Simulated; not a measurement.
# LiAgAs: one candidate structure

Aim: relax LiAgAs from this start, matlockite type (P4/nmm, No. 129), and see where it ends.

Method: DFT PBE, scalar-relativistic, plane waves, PAW.

**1. Starting point**

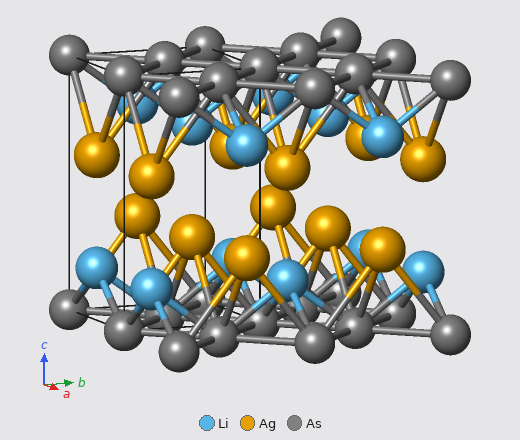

Start, viewed slightly off an axis; lithium blue, silver amber, arsenic grey. 2×2×1 cells are drawn. Atoms on the faces are drawn again on the opposite ones.

Structure file:

```cif
data_structure
_symmetry_space_group_name_H-M 'P4/nmm:1'
_symmetry_Int_Tables_number 129
_cell_length_a 3.7975
_cell_length_b 3.7975
_cell_length_c 6.6831
_cell_angle_alpha 90.000
_cell_angle_beta 90.000
_cell_angle_gamma 90.000
_cell_volume 96.38
loop_
_atom_site_label
_atom_site_type_symbol
_atom_site_symmetry_multiplicity
_atom_site_Wyckoff_symbol
_atom_site_fract_x
_atom_site_fract_y
_atom_site_fract_z
_atom_site_occupancy
Li1 Li 2 c 0.50000 0.00000 0.20550 1
Ag1 Ag 2 c 0.50000 0.00000 0.64850 1
As1 As 2 a 0.00000 0.00000 0.00000 1
```

This is candidate A: matlockite type (P4/nmm, No. 129).

**2. Quick check of gap, pressure and forces (candidate A)**

Input file input.yaml:

```yaml
crystal:
  lattice:
    - [3.7974921321, 0.0, 0.0]
    - [0.0, 3.7974921321, 0.0]
    - [0.0, 0.0, 6.6831126451]
  atoms:
    - { symbol: Li, position: [0.5, 0.0, 0.2055] }
    - { symbol: Li, position: [0.0, 0.5, 0.7945] }
    - { symbol: Ag, position: [0.5, 0.0, 0.6485] }
    - { symbol: Ag, position: [0.0, 0.5, 0.3515] }
    - { symbol: As, position: [0.0, 0.0, 0.0] }
    - { symbol: As, position: [0.5, 0.5, 0.0] }
basis:
  ecutwfc: 420
kpoints:
  mp_grid: { grid: [6, 6, 4] }
hamiltonian:
  xc: pbe
scf:
  occupations: { method: gaussian, width: 0.1 }
  lower_state_search: "off"
output:
  forces: true
  stress: true
  eigenvalues: true
```

On the command line:

```bash
> dft run input.yaml --threads 1 --pin off --max-ram 2560MiB --backend cpu --events-out ev --progress --plain --runs-dir out
```

Standard output, cut to the lines that bear on the results:

```text
[...]
SCF converged after 9 iterations
Free energy (F): -25301.945026 eV
[...]
E sigma→0 (E₀):  -25301.937588 eV
Entropy (-TS):   -0.014877 eV (-2.479 meV/atom)
Fermi energy:    11.877791 eV
[...]
--- Forces (eV/Å), atoms counted from 1 ---
  atom   1  Li     0.00000000     0.00000000     2.37992291
  atom   2  Li    -0.00000000     0.00000000    -2.37992291
  atom   3  Ag     0.00000000     0.00000000    -1.21116913
  atom   4  Ag    -0.00000000     0.00000000     1.21116913
  atom   5  As     0.00000000     0.00000000     0.00000000
  atom   6  As    -0.00000000     0.00000000    -0.00000000
[...]
--- Stress (GPa, compression-positive) ---
       10.140706      -0.000000      -0.000000
       -0.000000      10.140706      -0.000000
       -0.000000      -0.000000      11.453290
  P = ⅓ Tr σ = 10.5782 GPa (105.782 kbar)
--- Band table (eV; the first three rows and the last of 30) ---
[...]
```

Run time: 7.8 s. Hardware: 1 thread of Intel Xeon at 2.70GHz, shared host; peak memory 0.44 GiB.

From the probe: pressure 10.6 GPa, largest force 2.38 eV/Å, gap on this mesh none (metal). With stress or forces this large, a rough relaxation on a coarse mesh goes ahead of the careful one.

(Continued in part 2 of 4.)
